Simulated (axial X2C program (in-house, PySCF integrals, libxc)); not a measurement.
Relativistic diatomic calculation, with input and output: SbSe

- system: SbSe, single determinant with Ω = 5/2 (not the lowest found). The distance is the PBE0 minimum at charge 0.
- method: expectation values, HF and Kohn-Sham, two-component X2C with atomic mean-field Coulomb and Gaunt terms, Sb dyall-cv3z, Se dyall-cv3z (cores contracted) (axial X2C program (in-house, PySCF integrals, libxc))

## The input
```
{"zs": [51, 34], "q": 0, "bas": ["dyall-cv3z", "dyall-cv3z"], "r0": 2.4, "levels": ["PBE0", "HF", "PBE50", "B3LYP", "BP86"], "nst": 3}
```

The line is the task of a batch: nuclear charges, charge, bases, the levels to run, a first guess of the distance and further settings. This report covers the levels named above. The log is that of the reference distance.

The run was one of a batch that the task file lists, launched with:
```bash
python <driver script> task.json out
```

## Output
```
two-component X2C + atomic mean field  PBE0
basis functions 226  fitting functions 1239  grid points 5798
iter        total energy     max residual
   1      -8904.672639875     6.64e+00
   2      -8906.393366919     1.17e+00
   3      -8906.546806596     3.37e-01
   4      -8906.582763605     9.21e-02
   5      -8906.589060241     3.09e-02
   6      -8906.589664886     5.30e-03
   7      -8906.589690983     3.02e-03
   8      -8906.589694712     7.11e-04
   9      -8906.589695182     3.77e-04
  10      -8906.589695257     2.73e-04
  11      -8906.589695283     7.81e-05
  12      -8906.589695288     3.98e-05
  13      -8906.589695289     1.54e-05
  14      -8906.589695289     5.11e-06
converged
one-electron -13056.00866301  Coulomb 4021.24038799  exact exchange -64.03506905  xc functional -196.08934083  nuclear repulsion 392.97356905  atomic mean-field constant -4.67057943
```

## Expectation values by level of theory

| quantity | PBE0 | HF | PBE50 | B3LYP | BP86 |
| --- | --- | --- | --- | --- | --- |
| effective field for an electron dipole moment (GV/cm) | −0.156 | 1.65 | 0.213 | −0.722 | −0.580 |
| field gradient at the first nucleus (a.u.) | 0.675 | 0.304 | 0.605 | 0.865 | 0.797 |
| field gradient at the second nucleus (a.u.) | −0.351 | −0.151 | −0.211 | −0.465 | −0.513 |
| A∥/gI, first nucleus (MHz) | −308 | −293 | −307 | −262 | −282 |
| A∥/gI, second nucleus (MHz) | 180 | 224 | 198 | 187 | 173 |

Each column comes from one determinant with 3 or more unpaired spinors, which can mix states, in a basis with contracted cores. The levels disagree widely: the effective field runs from −0.722 to 1.65 GV/cm, the field gradient at the first nucleus runs from 0.304 to 0.865 a.u. and the field gradient at the second nucleus runs from −0.513 to −0.151 a.u. They may not all have settled in the same state, and these values aren't reliable properties of the molecule.

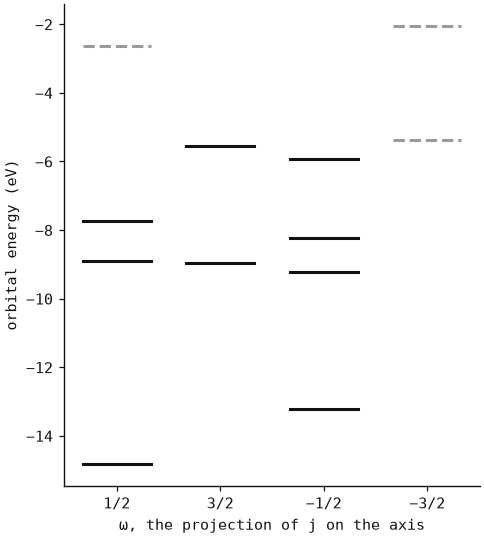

Fig. 1: Orbital energies (PBE0) near the frontier at 2.33 Å, filled (solid) and empty (dashed). The highest filled spinor (3/2; 75 % Sb p, 19 % Se p) lies at −5.53 eV, the lowest empty one (−3/2; 73 % Se p, 22 % Sb p) at −5.37 eV.

## Results in brief

- outcome: converged; the levels of theory disagree widely
- hardware: 1 thread of Arm Neoverse N1, 54 GiB of memory available, shared host
- wall time: 11 s
- peak memory: 0.49 GiB
